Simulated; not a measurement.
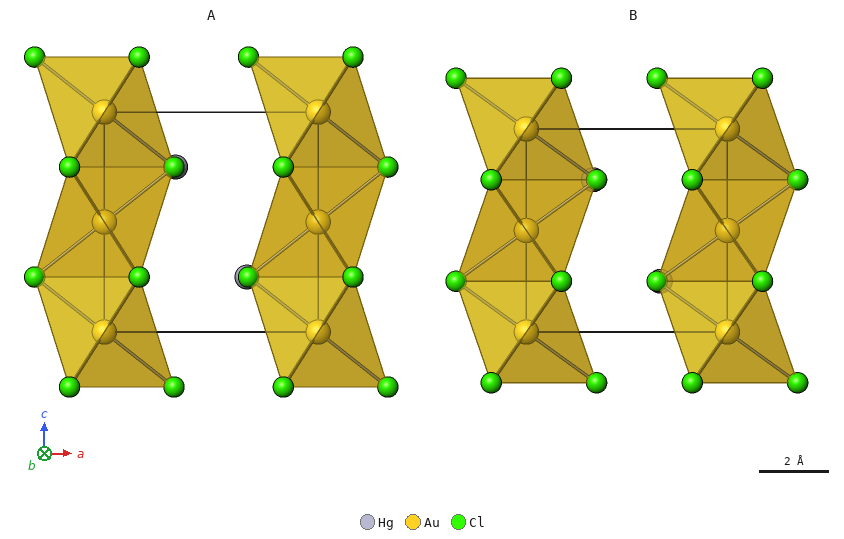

Two geometries of crystalline HgAuCl3 (built on the KVCl3-194 type type), drawn at one scale. One is the start of a relaxation, the other its converged end. A polyhedral model of the cell of the calculation, seen along the b axis.

Level of theory: DFT, PBEsol, plane waves, PAW. Set-up: plane-wave cutoff 420 eV; k-point mesh 6 × 6 × 6; occupations fermi dirac; smearing width 0.03 eV; no spin polarisation; cell and atoms relaxed; force threshold 0.01 eV/Å; at most 120 steps.

**Which of the two is the end point?**

Structure B is the relaxed one. The largest moves relative to the cell, 0.14 Å, are those of Cl atoms. Au and Hg stay in place. The drawn cell changes as follows: a = b 7.220 → 6.789 Å (−6.0 %), c 6.432 → 5.936 Å (−7.7 %); the volume changes by −18.4 %. Among the contacts that change: Au–Cl 2.595 → 2.534 Å. Bond angles that change, for instance: Au–Cl–Au 76.6° → 71.7°, Cl–Au–Cl 94.4° → 90.8°, Cl–Au–Cl 85.6° → 89.2°. The space group stays P6_3/mmc (No. 194). After 4 accepted moves (5 points after the start) the energy has fallen by 57.7 meV per atom. Largest force component: 0.47 eV/Å at the start, 0.00064 eV/Å at the end. The pressure goes from −3.70 to 0.01 GPa. At 1 point the geometry stayed and the basis and grid were re-selected for the new cell (energy shift of 0.5 meV per atom at most each time). The run took 70 s on 2 threads of AMD EPYC 7R13 Processor (Zen 3), with other jobs on the host, peak memory 1 GiB.
